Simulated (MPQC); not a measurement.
**[C3H3]− (SMILES C#C[CH2-]): B1LYP/def2-SV(P)**

What is the vertical ionisation energy of [C3H3]− at B1LYP/def2-SV(P)? 

The calculation is run with MPQC 2.3.1.

6 further runs of the same task are left out: 2 that didn't finish, 4 set aside as unsound or not needed.

### 1 The system as given

The species is [C3H3]− (6 atoms), meant as a singlet with charge -1. As SMILES, `C#C[CH2-]`. The shape is that of a GFN2-xTB optimisation.

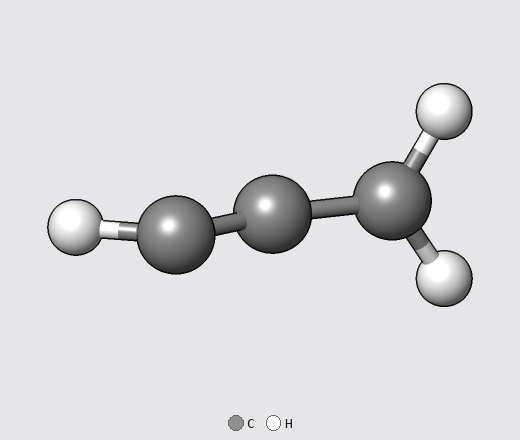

The structure, seen from a chosen angle (carbon grey, hydrogen white).

### 2 The energy at B1LYP/def2-SV(P)

File mol.in:

```
% emacs should use -*- KeyVal -*- mode
molecule<Molecule>: (
    symmetry = c1
    unit = bohr
    { atoms geometry } = {
        C  [ -2.11679562    -1.85650474    -0.86623156 ]
        C  [ -0.47793063    -0.26155699    -0.23871020 ]
        C  [ 1.54670304     0.90022773     0.75626840 ]
        H  [ -3.80507694    -1.60600264    -2.02270615 ]
        H  [ 3.34447509     1.03819664    -0.24719507 ]
        H  [ 1.50862506     1.78565891     2.61861239 ]
    }
)
basis<GaussianBasisSet>: (
    name = "def2-SV(P)"
    molecule = $:molecule
    basisdir = "."
    puream = yes
)
mpqc: (
    checkpoint = no
    savestate = no
    restart = no
    do_energy = yes
    do_gradient = no
    optimize = no
    mole<CLKS>: (
        molecule = $:molecule
        basis = $:basis
        total_charge = -1
        memory = 1000000000
        print_evals = yes
        print_npa = yes
        maxiter = 80
        functional<SumDenFunctional>: (
            a0 = 0.25
            coefs = [ 0.75 0.75 1 ]
            funcs: [ <SlaterXFunctional>: () <Becke88XFunctional>: () <LYPCFunctional>: () ]
        )
        integrator<RadialAngularIntegrator>: ( grid = coarse )
        guess_wavefunction<ExtendedHuckelWfn>: (
            molecule = $:molecule
            total_charge = -1
            multiplicity = 1
            basis<GaussianBasisSet>: (
                name = "STO-3G"
                molecule = $:molecule
            )
        )
    )
)
```

The basis set def2-SV(P) is read from a file made from the Basis Set Exchange's data (not shown).

The run is started by

```bash
$ mpqc -o mol.out mol.in
```

Output, shortened:

```text
MPQC: Massively Parallel Quantum Chemistry
[...]
  CLSCF::init: total charge = -1
[...]
  nbasis = 48
[...]
  Integrated electron density error = -0.000110079991
  iter     1 energy = -115.0454980670 delta = 1.30003e-01
  Integrated electron density error = 0.000076656787
  iter     2 energy = -115.8012485269 delta = 6.41911e-02
[...]
  Integrated electron density error = 0.000073500895
  iter     8 energy = -115.8491465924 delta = 1.68927e-04
  Integrated electron density error = 0.000073486997
  iter     9 energy = -115.8491466712 delta = 4.27024e-05
  Integrated electron density error = 0.000073490885
  iter    10 energy = -115.8491466996 delta = 1.11383e-05
  Integrated electron density error = 0.000073491663
  iter    11 energy = -115.8491467033 delta = 4.84130e-06
[...]
  LUMO is    12   A =   0.282431
  total scf energy = -115.8491467033
Value of the MolecularEnergy: -115.8491467033
[...]
        symmetry = c1
[...]
```

Wall time 6.3 s (1 thread of Intel Xeon at 2.50GHz (Skylake/Cascade Lake), shared host).

### 3 Doublet neutral C3H3

File run.in:

```
% emacs should use -*- KeyVal -*- mode
molecule<Molecule>: (
    symmetry = c1
    unit = bohr
    { atoms geometry } = {
        C  [ -2.11679562 -1.85650474 -0.86623156 ]
        C  [ -0.47793063 -0.26155699 -0.23871020 ]
        C  [ 1.54670304 0.90022773 0.75626840 ]
        H  [ -3.80507694 -1.60600264 -2.02270615 ]
        H  [ 3.34447509 1.03819664 -0.24719507 ]
        H  [ 1.50862506 1.78565891 2.61861239 ]
    }
)
basis<GaussianBasisSet>: (
    name = "def2-SV(P)"
    molecule = $:molecule
    basisdir = "."
    puream = yes
)
mpqc: (
    checkpoint = no
    savestate = no
    restart = no
    do_energy = yes
    do_gradient = no
    optimize = no
    mole<UKS>: (
        molecule = $:molecule
        basis = $:basis
        total_charge = 0
        multiplicity = 2
        memory = 1000000000
        print_evals = yes
        print_npa = yes
        maxiter = 80
        functional<SumDenFunctional>: (
            a0 = 0.25
            coefs = [ 0.75 0.75 1 ]
            funcs: [ <SlaterXFunctional>: () <Becke88XFunctional>: () <LYPCFunctional>: () ]
        )
        integrator<RadialAngularIntegrator>: ( grid = coarse )
        guess_wavefunction<ExtendedHuckelWfn>: (
            molecule = $:molecule
            total_charge = 0
            multiplicity = 2
            basis<GaussianBasisSet>: (
                name = "STO-3G"
                molecule = $:molecule
            )
        )
    )
)
```

The basis set def2-SV(P) is read from a file made from the Basis Set Exchange's data (not shown).

The run is started by

```bash
$ mpqc -o run.out run.in
```

Output, shortened:

```text
MPQC: Massively Parallel Quantum Chemistry
[...]
  USCF::init: total charge = 0
[...]
  Integrated electron density error = -0.000082268495
  iter     1 energy = -109.1813817376 delta = 1.19518e-01
  Integrated electron density error = -0.000053172109
  iter     2 energy = -115.4584924406 delta = 6.00485e-02
[...]
  Integrated electron density error = 0.000056672947
  iter    18 energy = -115.8300238682 delta = 7.26871e-06
  Integrated electron density error = 0.000056676779
  iter    19 energy = -115.8300238894 delta = 4.98652e-06
  Integrated electron density error = 0.000056679169
  iter    20 energy = -115.8300239029 delta = 2.60140e-06
  Integrated electron density error = 0.000056680363
  iter    21 energy = -115.8300239092 delta = 1.43536e-06
[...]
  <S^2>      = 0.795449
  total scf energy = -115.8300239092
Value of the MolecularEnergy: -115.8300239092
[...]
        symmetry = c1
[...]
        nbasis = 48
[...]
      nalpha = 11
      nbeta = 10
[...]
```

Run time: 14 s. Hardware: 1 thread of Intel Xeon at 2.50GHz (Skylake/Cascade Lake), shared host.

### 4 Summary of results

Level: B1LYP/def2-SV(P).

```
                                                              quantity          value
                                         singlet [C3H3]−: total energy  -115.84915 Eh
                                          singlet [C3H3]−: HOMO energy        1.72 eV
                                          singlet [C3H3]−: LUMO energy        7.69 eV
singlet [C3H3]−: HOMO–LUMO gap (to an unbound level, set by the basis)        5.96 eV
                                    doublet neutral C3H3: total energy  -115.83002 Eh
                                            doublet neutral C3H3: ⟨S²⟩          0.795
                   vertical detachment energy (to the doublet neutral)       0.520 eV
```

The vertical ionisation energy comes to 0.52 eV (12.0 kcal/mol). The negative HOMO energy of the first species, -1.72 eV, lies 2.24 eV below that difference. The HOMO (singlet [C3H3]−) lies at positive energy, 1.72 eV; only total energies tell whether the electron is bound.
